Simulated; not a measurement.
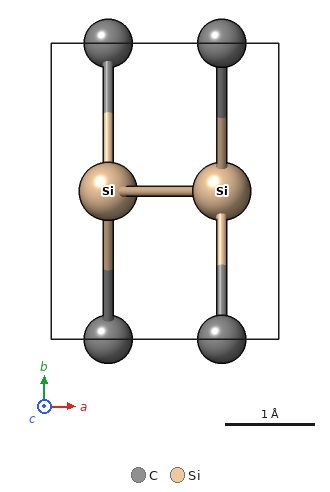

*The input geometry (ball-and-stick view of the cell of the calculation, along the c axis). An atom can appear more than once, as a periodic image.*

**Single-point calculation, with input and output: SiC**

- system: SiC (Pmma, 4 atoms in the cell)
- method: DFT, LDA, plane waves, PAW, no spin polarisation

The structure was built on a prototype by a generator. The geometry comes from this level: r2SCAN. It belongs to a series of runs on one base structure; here: drawn settings.

### What the program printed
```
Engine: dft, aarch64-unknown-linux-gnu
Pseudopotentials: kind: paw
Pseudopotential: C, paw, valence charge 4, recommended cutoff 420 eV (normal), C.paw
Pseudopotential: Si, paw, valence charge 4, recommended cutoff 420 eV (normal), Si.paw
Functional definition: SPW92
  exchange = slater_x
  correlation = pw_c
Crystal: 4 atoms, lattice volume = 42.744 Å³
Basis set: ecut = 420 eV, 823 PW (Γ)
Bands: 12, of which v1, the nominal top of the filled ones, is band 8 counted from 1 (7 counted from 0)
Symmetry: 8 space group operations
Space group: Pmma (ITA 51), of the structure as read, at distance tolerance 3.5e-5 Å
k-points: 100 of 384
Non-local potential: C, projectors of the file, l = 0: 2, l = 1: 2, l = 2: 1
Non-local potential: Si, projectors of the file, l = 0: 2, l = 1: 2, l = 2: 2
PAW form: soft (Blöchl's): semilocal exchange-correlation on the pseudo side does not see the compensation charge
PAW frozen core: C, regenerated for the run's functional, and the local potential with it (the file was generated under x = pbe(κ = 0.804, μ = 0.2195149727645171), c = pbe(β = 0.06672455060314922))
PAW frozen core: Si, regenerated for the run's functional, and the local potential with it (the file was generated under x = pbe(κ = 0.804, μ = 0.2195149727645171), c = pbe(β = 0.06672455060314922))
PAW one-centre angular grid: C, 110 points (default); XC on 64 Gauss nodes
PAW one-centre angular grid: Si, 110 points (default); XC on 64 Gauss nodes
Initial density: superposition of atomic densities (neutral atoms: chi_scale 0, normalization atom), corrected by the library's trained network
Initial wavefunctions: pseudopotential atomic-orbital guess
Functional: x = slater, c = lda
SCF iter   1: F=—  HF=-1701.340140 eV  |F-HF|=—  |Δ(HF+E_count)|=         —  Δρ=8.54e-3  dr2=3.82e-2  ethr=1.77e-3  ⟨swp⟩=6.3  Hψ=8366  notcnv=0
preconditioner: auto → none  [insulator: Δε(μ)=0.048 eV  Ē_g=10.806 eV  σ=0.020 eV  W_gap=0.52  n_scr=8 (ndim 8)  ℏωp=22.7 eV  f_vac=0.000  D(μ)=1.09/eV (n_scr^D=4)  ε∞_Penn≈5.4]
SCF iter   2: F=—  HF=-1701.329305 eV  |F-HF|=—  |Δ(HF+E_count)|=   1.08e-2  Δρ=3.68e-3  dr2=5.49e-3  ethr=2.39e-4  ⟨swp⟩=2.9  Hψ=2845  notcnv=0  defer=10
SCF iter   3: F=—  HF=-1701.328279 eV  |F-HF|=—  |Δ(HF+E_count)|=   1.03e-3  Δρ=1.60e-3  dr2=6.15e-4  ethr=3.43e-5  ⟨swp⟩=2.5  Hψ=1976  notcnv=0  defer=10
SCF iter   4: F=—  HF=-1701.328163 eV  |F-HF|=—  |Δ(HF+E_count)|=   1.16e-4  Δρ=3.73e-4  dr2=2.12e-5  ethr=3.84e-6  ⟨swp⟩=2.1  Hψ=1888  notcnv=0  defer=10
SCF iter   5: F=—  HF=-1701.328164 eV  |F-HF|=—  |Δ(HF+E_count)|=   9.30e-7  Δρ=3.39e-5  dr2=2.02e-7  ethr=1.32e-7  ⟨swp⟩=1.0  Hψ=1199  notcnv=0  defer=10
SCF iter   6: F=—  HF=-1701.328164 eV  |F-HF|=—  |Δ(HF+E_count)|=   5.39e-7  Δρ=4.36e-6  dr2=3.16e-9  ethr=1.26e-9  ⟨swp⟩=2.5  Hψ=1994  notcnv=0  defer=10
SCF iter   7: F=—  HF=-1701.328164 eV  |F-HF|=—  |Δ(HF+E_count)|=  1.08e-10  Δρ=2.57e-7  dr2=1.69e-11  ethr=1.98e-11  ⟨swp⟩=2.0  Hψ=1757  notcnv=0  defer=10
SCF iter   8: F=-1701.328164 eV  HF=-1701.328164 eV  |F-HF|=6.82e-13  |Δ(HF+E_count)|=  2.73e-12  Δρ=2.15e-8  dr2=9.88e-14  ethr=1.00e-12  ⟨swp⟩=2.6  Hψ=2612  notcnv=0
the search or the solves at the SCF's close seem to have found levels that the self-consistency loop had missed (the run counts 2). By its estimate they hold under 1e-12 electrons; where the run keeps them, the occupations were computed again with them
SCF 1 converged in 8 iterations: F = -1701.328164 eV  dr2 = 9.88e-14
  greatest PAW one-centre occupation: 0.639 electrons in one spin orbital (limit 2), on the C atom at site 1 (counted from 0), in its partial waves of l = 0
```

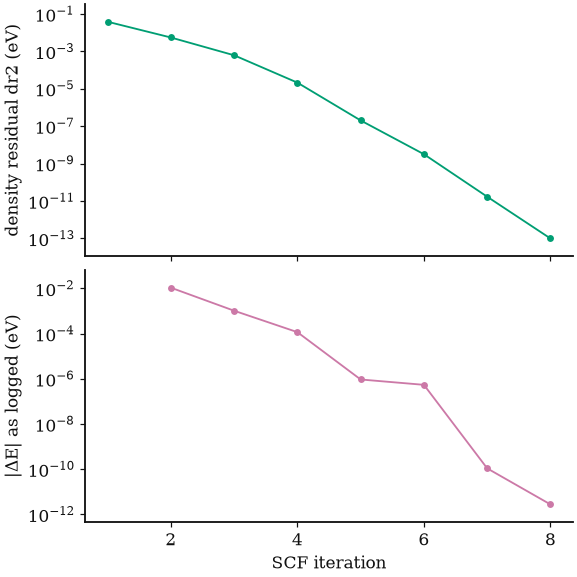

*Convergence of the self-consistent field: density residual dr2 and size of the energy change against the SCF iteration.*

The residual falls at every step.

```
Optics k sum: 0 of 100 k-points
Optics k sum: 5 of 100 k-points
Optics k sum: 10 of 100 k-points
Optics k sum: 15 of 100 k-points
Optics k sum: 20 of 100 k-points
Optics k sum: 25 of 100 k-points
Optics k sum: 30 of 100 k-points
Optics k sum: 35 of 100 k-points
Optics k sum: 40 of 100 k-points
Optics k sum: 45 of 100 k-points
Optics k sum: 50 of 100 k-points
Optics k sum: 55 of 100 k-points
Optics k sum: 60 of 100 k-points
Optics k sum: 65 of 100 k-points
Optics k sum: 70 of 100 k-points
Optics k sum: 75 of 100 k-points
Optics k sum: 80 of 100 k-points
Optics k sum: 85 of 100 k-points
Optics k sum: 90 of 100 k-points
Optics k sum: 95 of 100 k-points
Optics k sum: 100 of 100 k-points
Optics k sum: 0 of 100 k-points
Optics k sum: 5 of 100 k-points
Optics k sum: 10 of 100 k-points
Optics k sum: 15 of 100 k-points
Optics k sum: 20 of 100 k-points
Optics k sum: 25 of 100 k-points
Optics k sum: 30 of 100 k-points
Optics k sum: 35 of 100 k-points
Optics k sum: 40 of 100 k-points
Optics k sum: 45 of 100 k-points
Optics k sum: 50 of 100 k-points
Optics k sum: 55 of 100 k-points
Optics k sum: 60 of 100 k-points
Optics k sum: 65 of 100 k-points
Optics k sum: 70 of 100 k-points
Optics k sum: 75 of 100 k-points
Optics k sum: 80 of 100 k-points
Optics k sum: 85 of 100 k-points
Optics k sum: 90 of 100 k-points
Optics k sum: 95 of 100 k-points
Optics k sum: 100 of 100 k-points
Optics k sum: 0 of 100 k-points
Optics k sum: 5 of 100 k-points
Optics k sum: 10 of 100 k-points
Optics k sum: 15 of 100 k-points
Optics k sum: 20 of 100 k-points
Optics k sum: 25 of 100 k-points
Optics k sum: 30 of 100 k-points
Optics k sum: 35 of 100 k-points
Optics k sum: 40 of 100 k-points
Optics k sum: 45 of 100 k-points
Optics k sum: 50 of 100 k-points
Optics k sum: 55 of 100 k-points
Optics k sum: 60 of 100 k-points
Optics k sum: 65 of 100 k-points
Optics k sum: 70 of 100 k-points
Optics k sum: 75 of 100 k-points
Optics k sum: 80 of 100 k-points
Optics k sum: 85 of 100 k-points
Optics k sum: 90 of 100 k-points
Optics k sum: 95 of 100 k-points
Optics k sum: 100 of 100 k-points
Optics k sum: 0 of 100 k-points
Optics k sum: 5 of 100 k-points
Optics k sum: 10 of 100 k-points
Optics k sum: 15 of 100 k-points
Optics k sum: 20 of 100 k-points
Optics k sum: 25 of 100 k-points
Optics k sum: 30 of 100 k-points
Optics k sum: 35 of 100 k-points
Optics k sum: 40 of 100 k-points
Optics k sum: 45 of 100 k-points
Optics k sum: 50 of 100 k-points
Optics k sum: 55 of 100 k-points
Optics k sum: 60 of 100 k-points
Optics k sum: 65 of 100 k-points
Optics k sum: 70 of 100 k-points
Optics k sum: 75 of 100 k-points
Optics k sum: 80 of 100 k-points
Optics k sum: 85 of 100 k-points
Optics k sum: 90 of 100 k-points
Optics k sum: 95 of 100 k-points
Optics k sum: 100 of 100 k-points
SCF converged after 8 iterations
Free energy (F): -1701.328164 eV
Harris-Foulkes:  -1701.328164 eV  (|F-HF|=6.82e-13)
Internal energy: -1701.325947 eV  (E = F + TS)
E sigma→0 (E₀):  -1701.327056 eV
Entropy (-TS):   -0.002217 eV (-0.554 meV/atom)
Fermi energy:    11.072978 eV
--- Per-component energies (eV) ---
  E_band       = 49.282456
  E_kinetic    = 265.036324
  E_local      = -282.070979  (includes V_loc(G=0)·N_el)
  E_nonlocal   = 108.337575
  E_hartree    = 96.955541
  E_xc         = -207.504510
  E_vxc        = -216.177033  (∫ρ·V_xc dr)
  E_paw        = -1154.883338  (= ΣΔE_a)
  E_vpaw       = -19.754544  (= ΣTr[D̂ρ^β])
  E_aug_tail   = 0.000030  (compensation charges beyond the density's cutoff)
  E_ewald      = -527.490916
  E_core_change = 0.294326  (= ΣΔE_core)
  E_smearing   = -0.002217  (= −TS)
  E_closure    = 0.000000  (closes the sum)
  Σ components = -1701.328164   (vs F -1701.328164, Δ=0.00e0)
--- Band table (eV; the first three rows and the last of 100) ---
  k-point 0: bands = ["-7.4625", "-0.6552", "-0.6310", "3.4317", "6.2526", "8.0877", "9.3944", "9.4924", "10.6020", "12.5407", "15.4896", "17.7100"]
  k-point 1: bands = ["-7.4099", "-1.8868", "0.8640", "3.4696", "6.2570", "7.4191", "9.0157", "9.3335", "11.4270", "13.1845", "15.3743", "16.9082"]
  k-point 2: bands = ["-7.2955", "-2.7424", "2.5311", "3.5499", "5.9426", "6.2649", "8.4498", "9.5818", "12.3832", "14.4705", "14.8885", "16.2450"]
  k-point 99: bands = ["-2.0553", "-2.0553", "3.2187", "3.2187", "4.5796", "4.5796", "4.7605", "4.7605", "13.4608", "13.4608", "14.3215", "14.3215"]
```

The run was set up as follows.

### Input
```yaml
crystal:
  lattice:
    - [2.5765146029, 0.0, 0.0]
    - [0.0, 3.3574656509, 0.0]
    - [0.0, 0.0, 4.9411647698]
  atoms:
    - { symbol: C, position: [0.75, 0.0, 0.9125510293] }
    - { symbol: C, position: [0.25, 0.0, 0.0874489707] }
    - { symbol: Si, position: [0.25, 0.5, 0.2924326179] }
    - { symbol: Si, position: [0.75, 0.5, 0.7075673821] }
kpoints:
  mp_grid: { grid: [8, 8, 6] }
hamiltonian:
  xc: lda
scf:
  occupations: { method: fermi_dirac, width: 0.02 }
output:
  optics:
    e_range: [2, 20]
    de: 0.1
    sigma: 0.03
    scissors: 0
    scheme: gaussian
    drude_damping: 0.2
    bands: scf
```

Run as:
```bash
dft run input.yaml --threads 4 --pin off --max-ram 3686MiB --backend cpu --events-out ev --progress --plain --runs-dir out
```

### Summary

- outcome: converged
- space group (tolerance 0.01 Å): Pmma (51)
- electrons treated: 16
- free energy: −1701.3282 eV
- Fermi energy: 11.073 eV
- band gap: none (metallic)
- hardware: 4 threads of Arm Neoverse V2, 24 GiB of memory available, shared host
- wall time: 56 s (CPU time 98 s)
- peak memory: 0.7 GiB

Settings chosen away from the usual ones: drawn settings. The program warns: the optical spectrum is taken on partly filled bands.
